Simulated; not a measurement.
## Geometry relaxation, with input and output: Si2NO2 (part 1 of 2)

System: Si2NO2 (slab, 5 atoms in the cell).
Method: DFT PBE+D3(BJ), scalar-relativistic, plane waves, PAW, PAW set soft_1, spin-polarised.

The input holds or restrains some coordinates. Forces given for the steps count only the free coordinates. Figures and captions count atoms from 1; the log counts them from 0 in places.

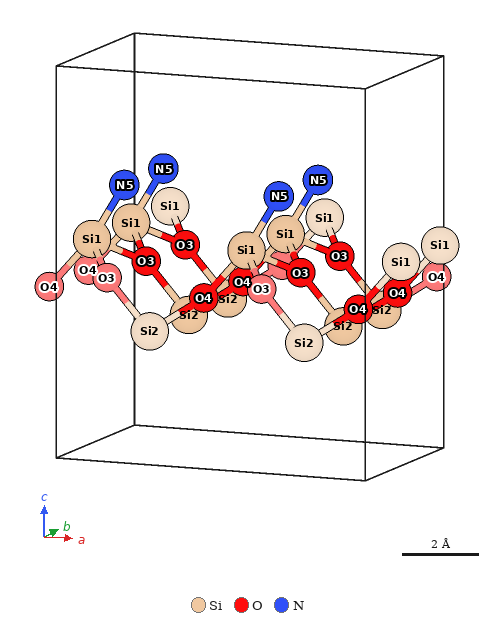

The input geometry (ball-and-stick view of the 2 × 2 repeat of the cell, with the vacuum cut short, seen slightly off an axis; neighbours outside the cell are drawn fainter; atoms are numbered from 1 in the order of the input). An atom can appear more than once, as a periodic image.

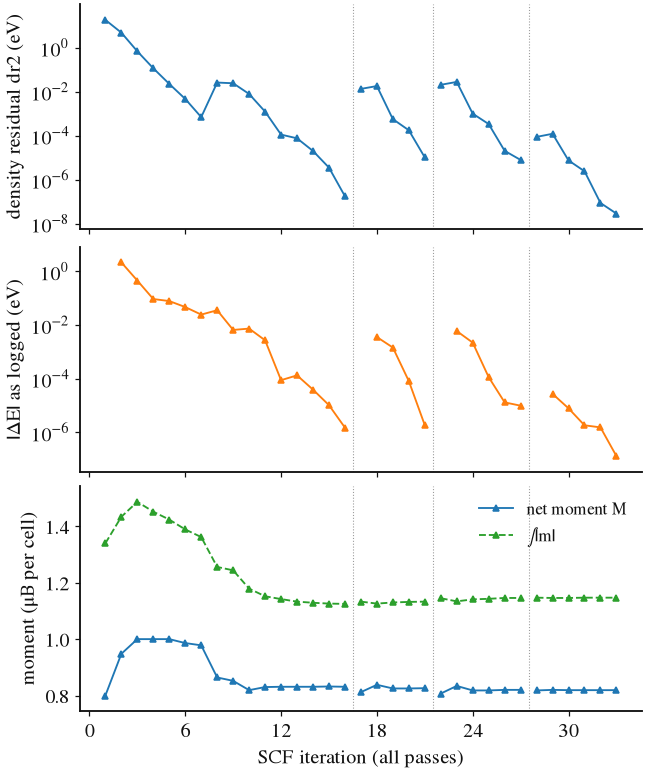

Convergence of the self-consistent field: density residual dr2, size of the energy change and magnetic moment against the SCF iteration. The dotted lines part the SCF passes of the relaxation: geometry steps, rejected trials and re-solves on a re-selected basis. The passes take 16, 5, 6 and 6 iterations. The net moment starts and ends at 0.8 μB per cell.

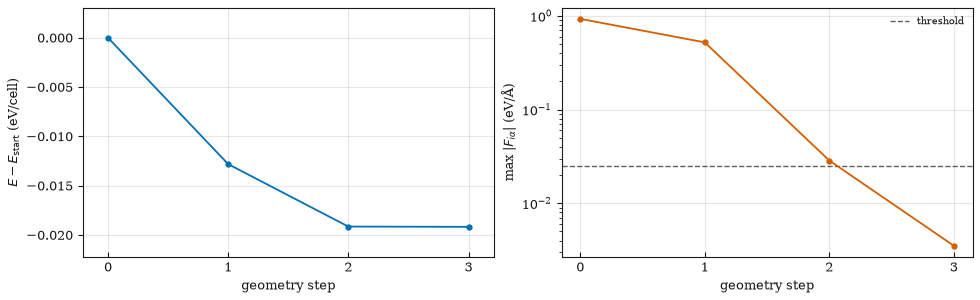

Progress of the restrained relaxation, step by step (the first geometry is step 0 here and step 1 in the log).

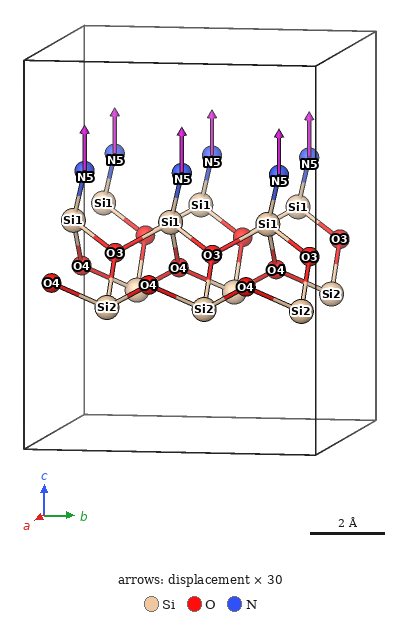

The starting structure with the displacements as pink arrows, magnified 30 times (ball-and-stick view of the 2 × 3 repeat of the cell, with the vacuum cut short, seen slightly off an axis). The energy falls by 19.2 meV per cell of the calculation in 3 geometry steps. The largest force component goes from 0.93 to 0.0035 eV/Å. The largest move is that of N5, 0.042 Å. Si and O stay in place. The lattice vectors keep their values. Among the contacts that change: Si1–N5 1.671 → 1.708 Å. (Atoms are counted from 1 in the order of the input.)

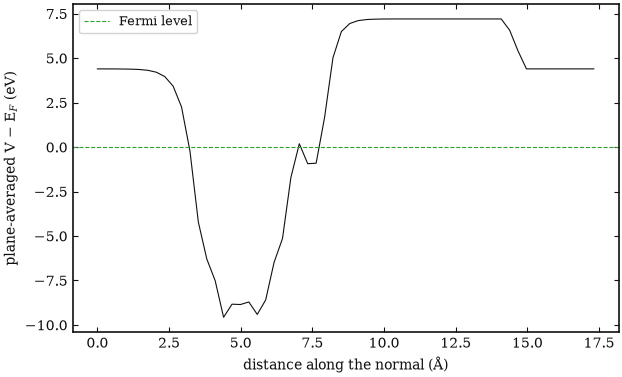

Plane average of the electrostatic potential energy of an electron across the cell, from the Fermi level. The vacuum level lies 7.21 eV above the Fermi level on the upper side and 4.40 eV on the lower.

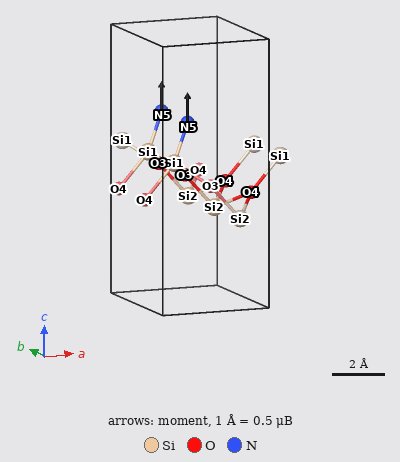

Magnetic moments of the sites as black arrows (ball-and-stick view of the 1 × 2 repeat of the cell, with the vacuum cut short, seen slightly off an axis; neighbours outside the cell are drawn fainter; atoms are numbered from 1 in the order of the input); small moments hardly show. The run is collinear, so the axis drawn is arbitrary. Site moments: N5 (0.60 μB). They are counted near the atoms and needn't add up to the moment of the cell.

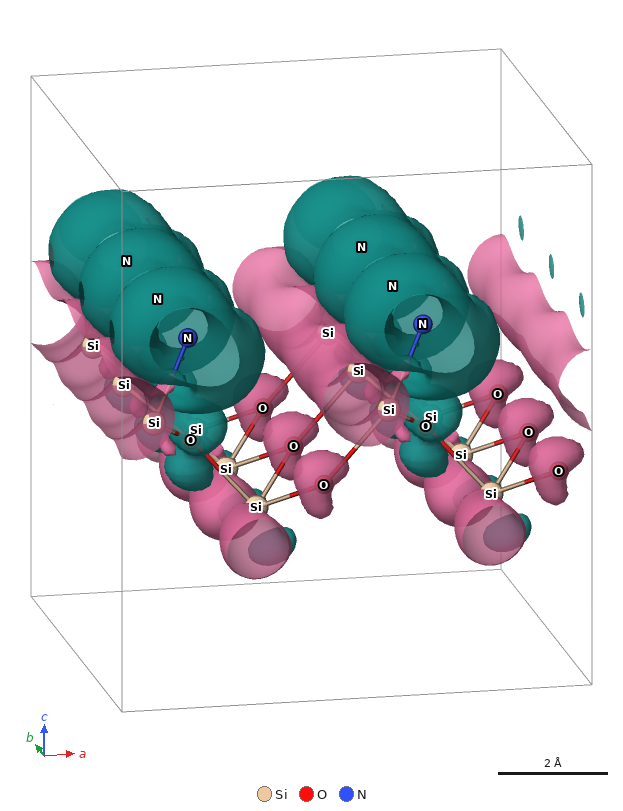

Isosurfaces of the spin density at +0.008 (teal) and −0.008 e/Å³ (pink), seen slightly off an axis. Sticks mark near contacts. The spin density sits on N: +0.6 μB in one cell of 5 atoms: a single local moment. The cell of the calculation (5 atoms) carries 0.8 μB net. In a PAW calculation such maps are meaningful between the atoms, not at the nuclei.

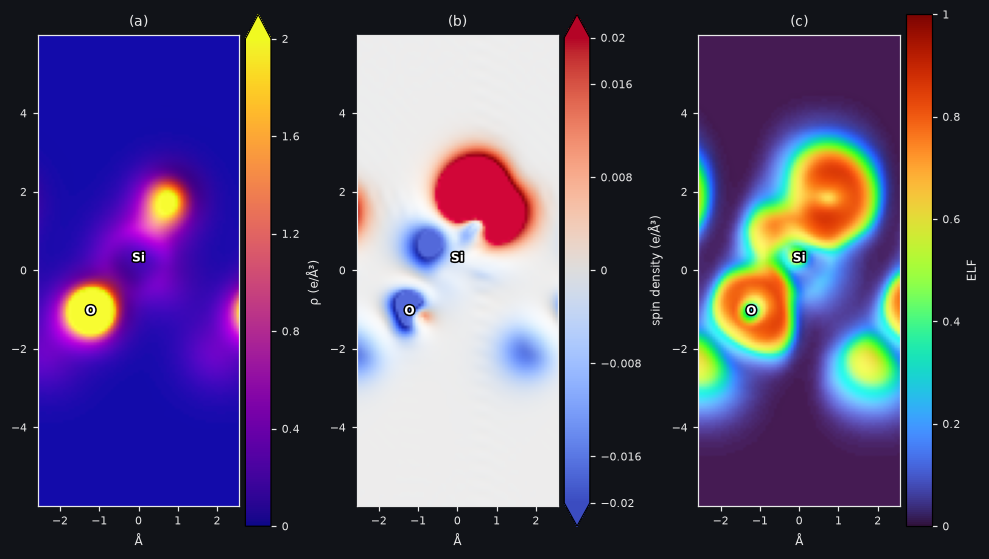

(a) valence pseudo-density; (b) spin density (up minus down); (c) ELF on the (010) plane of the calculation cell, a cut from vacuum to vacuum. The density dies away to nearly zero in the vacuum. The spin density sits on N: +0.6 μB in one cell of 5 atoms: a single local moment. The cell of the calculation (5 atoms) carries 0.8 μB net.

These pictures come from the run below.

Input:
```yaml
crystal:
  lattice:
    - [4.434821869, 0.0, 0.0]
    - [0.0, 2.6747403133, 0.0]
    - [0.0, 0.0, 17.6071914814]
  atoms:
    - { symbol: Si, position: [0.1679831653, 0.25, 0.3468577875] }
    - { symbol: Si, position: [0.6679831653, 0.75, 0.2271799] }
    - { symbol: O, position: [0.3920168347, 0.75, 0.3044830721] }
    - { symbol: O, position: [0.8920168347, 0.25, 0.2695546154] }
    - { symbol: "N", position: [0.334649832, 0.4166666667, 0.428143337], spin: 3.0 }
basis:
  ecutwfc: 420
kpoints:
  mp_grid: { grid: [6, 10, 1] }
hamiltonian:
  xc: pbe
  pseudopotentials: { kind: paw, paw: { folder: soft_1 } }
  dispersion: d3bj
scf:
  occupations: { method: gaussian, width: 0.05 }
output:
  forces: true
  eigenvalues: true
  populations: true
  write_density: true
  write_potential: true
  elf: true
  volumetric_format: npy
magnetization:
  spin_polarized: true
relax:
  adjacent_minimum: "off"
  f_tol: 0.025
  max_steps: 16
  constraints: [{ sites: [0, 1, 2, 3] }, { sites: [4], fix: xy }]
efield:
  axis: 3
  dipole_correction: true
  ramp_width: 0.04
```

Launched with:
```bash
dft run input.yaml --threads 1 --pin off --max-ram 3072MiB --backend cpu --events-out ev --progress --plain --runs-dir out
```

What the program printed:
```
Engine: dft, aarch64-unknown-linux-gnu
Pseudopotentials: kind: paw
Pseudopotential: Si, paw, valence charge 4, recommended cutoff 420 eV (normal), [file]
Pseudopotential: O, paw, valence charge 6, recommended cutoff 420 eV (normal), [file]
Pseudopotential: N, paw, valence charge 5, recommended cutoff 420 eV (normal), [file]
Functional definition: PBE
  parameter kappa = 0.804
  parameter beta = 0.06672455060314922
  exchange = pbe_x(kappa = kappa, mu = beta*pi^2/3)
  correlation = pbe_c(beta = beta)
Crystal: 5 atoms, lattice volume = 208.856 Å³
Basis set: ecut = 420 eV, 4149 PW (Γ), exchange–correlation on 60×36×240 points (8 copies of the dense FFT grid, shifted against one another)
Bands: 19, of which v1, the nominal top of the filled ones, is band 13 counted from 1 (12 counted from 0)
Symmetry: 1 space group operations
k-points: 32 of 60 (time reversal used)
Non-local potential: Si, projectors of the file, l = 0: 2, l = 1: 2, l = 2: 1
Non-local potential: O, projectors of the file, l = 0: 2, l = 1: 2, l = 2: 1
Non-local potential: N, projectors of the file, l = 0: 2, l = 1: 2, l = 2: 1
PAW form: soft (Blöchl's): semilocal exchange-correlation on the pseudo side does not see the compensation charge
PAW one-centre angular grid: Si, 110 points (default); XC on 64 Gauss nodes
PAW one-centre angular grid: O, 110 points (default); XC on 64 Gauss nodes
PAW one-centre angular grid: N, 110 points (default); XC on 64 Gauss nodes
Initial density: superposition of atomic densities (neutral atoms: chi_scale 0, normalization atom)
Starting moments: Σ|m| = 3 μB on 1 of 5 sites
Initial wavefunctions: pseudopotential atomic-orbital guess
Functional: x = pbe(κ = 0.804, μ = 0.2195149727645171), c = pbe(β = 0.06672455060314922)
SCF iter   1: F=—  HF=-2790.502021 eV  |F-HF|=—  |Δ(HF+E_count)|=         —  Δρ=6.08e-2 (↑3.52e-2 ↓6.08e-2)  dr2=1.82e1  dr2_m=1.86e0  M=0.800 μB ∫|m|=1.340 μB  β_m=0.30  ethr=3.10e-3  p=0.000 e·Å  D=2.29e-6 V/Å  ΔV_dip=-0.00 eV  dr2_dipole=1.94e0  V_vac-E_F(+/−)=6.94/6.94 eV  ⟨swp⟩=9.9  Hψ=9366  notcnv=0
efield: sawtooth ramp at fractional position 0.8077 (placed from the atoms, in the widest stretch of the axis that holds none; the zero of the levels goes with the place), width 0.0400; the density the first Hamiltonian is built on has a dipole p = 0.000 e·Å; the dipole correction subtracts the counter field D = 2.29e-6 V/Å, which shifts the + side's vacuum level by -0.00 eV against the − side's; the planar-averaged density in the ramp window peaks in size at 1.6e-6 e/Å³
preconditioner: auto → LDOS  [metal: Δε(μ)=0.058 eV  Ē_g=12.132 eV  σ=0.050 eV  W_gap=0.45  n_scr=24 (ndim 8)  ℏωp=11.8 eV  f_vac=0.610  D(μ)=1.97/eV (n_scr^D=6)]
spin=Collinear: LDOS preconditioning applied to the charge; magnetization (m = ρ↑ − ρ↓) channel mixes plain (no charge-response kernel on spin).
SCF iter   2: F=—  HF=-2788.340554 eV  |F-HF|=—  |Δ(HF+E_count)|=    2.16e0  Δρ=3.32e-2 (↑1.80e-2 ↓3.32e-2)  dr2=4.79e0  dr2_m=7.28e-1  M=0.948 μB ∫|m|=1.434 μB  β_m=0.30  ethr=3.10e-3  p=-0.076 e·Å  D=-6.55e-2 V/Å  ΔV_dip=1.15 eV  dr2_dipole=7.03e-1  V_vac-E_F(+/−)=7.24/6.09 eV  ⟨swp⟩=3.0  Hψ=3080  notcnv=0  defer=134  κ⁻¹=1.0e0(r=1)
SCF iter   3: F=—  HF=-2787.886104 eV  |F-HF|=—  |Δ(HF+E_count)|=   4.54e-1  Δρ=1.70e-2 (↑1.53e-2 ↓1.70e-2)  dr2=6.80e-1  dr2_m=3.45e-1  M=1.000 μB ∫|m|=1.487 μB  β_m=0.30  ethr=3.10e-3  p=-0.143 e·Å  D=-1.24e-1 V/Å  ΔV_dip=2.18 eV  dr2_dipole=1.10e-1  V_vac-E_F(+/−)=7.45/5.26 eV  ⟨swp⟩=3.3  Hψ=2649  notcnv=0  defer=136  κ⁻¹=1.7e-2(r=2)
SCF iter   4: F=—  HF=-2787.979154 eV  |F-HF|=—  |Δ(HF+E_count)|=   9.31e-2  Δρ=1.08e-2 (↑1.08e-2 ↓1.07e-2)  dr2=1.15e-1  dr2_m=1.94e-1  M=1.000 μB ∫|m|=1.452 μB  β_m=0.30  ethr=2.72e-3  p=-0.179 e·Å  D=-1.55e-1 V/Å  ΔV_dip=2.73 eV  dr2_dipole=1.82e-2  V_vac-E_F(+/−)=7.48/4.75 eV  ⟨swp⟩=2.7  Hψ=2052  notcnv=0  defer=131  κ⁻¹=3.0e-3(r=3)
SCF iter   5: F=—  HF=-2788.057560 eV  |F-HF|=—  |Δ(HF+E_count)|=   7.84e-2  Δρ=8.69e-3 (↑8.69e-3 ↓7.45e-3)  dr2=2.24e-2  dr2_m=1.15e-1  M=1.000 μB ∫|m|=1.424 μB  β_m=0.30  ethr=4.60e-4  p=-0.196 e·Å  D=-1.70e-1 V/Å  ΔV_dip=2.99 eV  dr2_dipole=1.05e-3  V_vac-E_F(+/−)=7.45/4.46 eV  ⟨swp⟩=2.7  Hψ=1897  notcnv=0  defer=128  κ⁻¹=2.7e-3(r=4)
SCF iter   6: F=—  HF=-2788.104365 eV  |F-HF|=—  |Δ(HF+E_count)|=   4.68e-2  Δρ=6.64e-3 (↑6.64e-3 ↓5.78e-3)  dr2=4.65e-3  dr2_m=7.21e-2  M=0.986 μB ∫|m|=1.389 μB  β_m=0.30  ethr=8.96e-5  p=-0.203 e·Å  D=-1.76e-1 V/Å  ΔV_dip=3.09 eV  dr2_dipole=3.09e-4  V_vac-E_F(+/−)=7.45/4.36 eV  ⟨swp⟩=2.9  Hψ=2290  notcnv=0  defer=126  κ⁻¹=1.6e-4(r=5)
SCF iter   7: F=—  HF=-2788.128836 eV  |F-HF|=—  |Δ(HF+E_count)|=   2.45e-2  Δρ=4.95e-3 (↑4.79e-3 ↓4.95e-3)  dr2=6.92e-4  dr2_m=4.51e-2  M=0.978 μB ∫|m|=1.362 μB  β_m=1.20  ethr=1.86e-5  p=-0.199 e·Å  D=-1.72e-1 V/Å  ΔV_dip=3.03 eV  dr2_dipole=2.95e-5  V_vac-E_F(+/−)=7.43/4.41 eV  ⟨swp⟩=2.2  Hψ=1984  notcnv=0  defer=126
Mixer restart at iter 7: flushing history
spin-set hold released at iteration 7 (site moments contracting): the magnetisation degrees of freedom join the quasi-Newton model from the next iteration; the mixer history was flushed
SCF iter   8: F=—  HF=-2788.164412 eV  |F-HF|=—  |Δ(HF+E_count)|=   3.56e-2  Δρ=3.14e-3 (↑3.14e-3 ↓1.39e-3)  dr2=2.58e-2  dr2_m=8.03e-3  M=0.864 μB ∫|m|=1.256 μB  β_m=0.39  ethr=2.77e-6  p=-0.198 e·Å  D=-1.72e-1 V/Å  ΔV_dip=3.02 eV  dr2_dipole=5.95e-3  V_vac-E_F(+/−)=7.37/4.34 eV  ⟨swp⟩=3.5  Hψ=3041  notcnv=0  defer=126
density mixer auto → msr1: a metal under ldos (density of states about μ 0.55 of a free-electron gas's, 24 screened modes)
SCF iter   9: F=—  HF=-2788.170982 eV  |F-HF|=—  |Δ(HF+E_count)|=   6.57e-3  Δρ=3.05e-3 (↑3.05e-3 ↓1.46e-3)  dr2=2.40e-2  dr2_m=8.28e-3  M=0.852 μB ∫|m|=1.244 μB  β_m=0.69  ethr=2.77e-6  p=-0.197 e·Å  D=-1.70e-1 V/Å  ΔV_dip=3.00 eV  dr2_dipole=5.54e-3  V_vac-E_F(+/−)=7.35/4.35 eV  ⟨swp⟩=2.1  Hψ=2206  notcnv=0  defer=124
SCF iter  10: F=—  HF=-2788.178347 eV  |F-HF|=—  |Δ(HF+E_count)|=   7.37e-3  Δρ=1.24e-3 (↑1.24e-3 ↓8.62e-4)  dr2=7.81e-3  dr2_m=1.40e-3  M=0.819 μB ∫|m|=1.179 μB  β_m=0.85  ethr=2.77e-6  p=-0.189 e·Å  D=-1.64e-1 V/Å  ΔV_dip=2.89 eV  dr2_dipole=1.80e-3  V_vac-E_F(+/−)=7.27/4.38 eV  ⟨swp⟩=3.4  Hψ=2684  notcnv=0  defer=124
SCF iter  11: F=—  HF=-2788.181051 eV  |F-HF|=—  |Δ(HF+E_count)|=   2.70e-3  Δρ=5.86e-4 (↑5.86e-4 ↓3.81e-4)  dr2=1.23e-3  dr2_m=2.05e-4  M=0.830 μB ∫|m|=1.152 μB  β_m=0.78  ethr=2.77e-6  p=-0.185 e·Å  D=-1.61e-1 V/Å  ΔV_dip=2.83 eV  dr2_dipole=4.27e-5  V_vac-E_F(+/−)=7.24/4.42 eV  ⟨swp⟩=2.9  Hψ=2798  notcnv=0  defer=125
SCF iter  12: F=—  HF=-2788.181139 eV  |F-HF|=—  |Δ(HF+E_count)|=   8.81e-5  Δρ=2.53e-4 (↑2.07e-4 ↓2.53e-4)  dr2=1.11e-4  dr2_m=6.65e-5  M=0.831 μB ∫|m|=1.142 μB  β_m=0.81  ethr=2.77e-6  p=-0.186 e·Å  D=-1.61e-1 V/Å  ΔV_dip=2.83 eV  dr2_dipole=3.11e-7  V_vac-E_F(+/−)=7.24/4.41 eV  ⟨swp⟩=2.1  Hψ=2056  notcnv=0  defer=125
SCF iter  13: F=—  HF=-2788.181272 eV  |F-HF|=—  |Δ(HF+E_count)|=   1.33e-4  Δρ=1.38e-4 (↑1.18e-4 ↓1.38e-4)  dr2=7.53e-5  dr2_m=2.46e-5  M=0.831 μB ∫|m|=1.133 μB  β_m=0.90  ethr=4.46e-7  p=-0.185 e·Å  D=-1.61e-1 V/Å  ΔV_dip=2.83 eV  dr2_dipole=1.67e-5  V_vac-E_F(+/−)=7.24/4.42 eV  ⟨swp⟩=2.1  Hψ=2096  notcnv=0  defer=125
SCF iter  14: F=—  HF=-2788.181311 eV  |F-HF|=—  |Δ(HF+E_count)|=   3.91e-5  Δρ=8.17e-5 (↑8.17e-5 ↓5.52e-5)  dr2=2.00e-5  dr2_m=6.34e-6  M=0.831 μB ∫|m|=1.129 μB  β_m=0.91  ethr=3.01e-7  p=-0.186 e·Å  D=-1.61e-1 V/Å  ΔV_dip=2.83 eV  dr2_dipole=2.99e-6  V_vac-E_F(+/−)=7.25/4.41 eV  ⟨swp⟩=2.0  Hψ=1876  notcnv=0  defer=124
SCF iter  15: F=—  HF=-2788.181321 eV  |F-HF|=—  |Δ(HF+E_count)|=   1.03e-5  Δρ=2.64e-5 (↑1.76e-5 ↓2.64e-5)  dr2=3.50e-6  dr2_m=6.46e-7  M=0.832 μB ∫|m|=1.126 μB  β_m=0.90  ethr=6.25e-8  p=-0.186 e·Å  D=-1.61e-1 V/Å  ΔV_dip=2.84 eV  dr2_dipole=4.44e-7  V_vac-E_F(+/−)=7.25/4.41 eV  ⟨swp⟩=25.5  Hψ=14784  notcnv=0
SCF iter  16: F=-2788.181323 eV  HF=-2788.181323 eV  |F-HF|=1.29e-7  |Δ(HF+E_count)|=   1.50e-6  Δρ=7.78e-6 (↑7.19e-6 ↓7.78e-6)  dr2=1.75e-7  dr2_m=8.12e-8  M=0.831 μB ∫|m|=1.125 μB  ethr=1.40e-8  p=-0.186 e·Å  D=-1.61e-1 V/Å  ΔV_dip=2.84 eV  dr2_dipole=6.81e-9  V_vac-E_F(+/−)=7.25/4.41 eV  ⟨swp⟩=15.4  Hψ=11288  notcnv=0
SCF 1 converged in 16 iterations: F = -2788.181323 eV  dr2 = 1.75e-7
  greatest PAW one-centre occupation: 0.866 electrons in one spin orbital (limit 2), on the O atom at site 3 (counted from 0), in its partial waves of l = 0
relax step   1: F+E_penalty+E_count = -2788.18132305 eV  Δ(F+E_penalty+E_count) = +0.000e0 eV  max|allowed force component| = 9.315e-1 eV/Å  Δτ_max = 0.0000 Å  (16 SCF iters, dr2 threshold 1.56e-5 eV, accepted)
Initial density: handed on by an earlier stage of this run
Starting moments: Σ|m| = 3 μB on 1 of 5 sites; this step starts from the density that it was given
Initial wavefunctions: those handed on with the density
iter 1 solved again at ethr=5.39e-5 eV; its pass at ethr=3.10e-3 eV (dr2=1.35e-2 eV) is discarded
```

Time and hardware: a run of the PBE+D3(BJ) relaxation behind this (5 atoms in its input) took 4.4 min of wall time on one thread of Arm Neoverse N1, with a peak memory of 0.51 GiB. The host was shared, and the program was a development build.
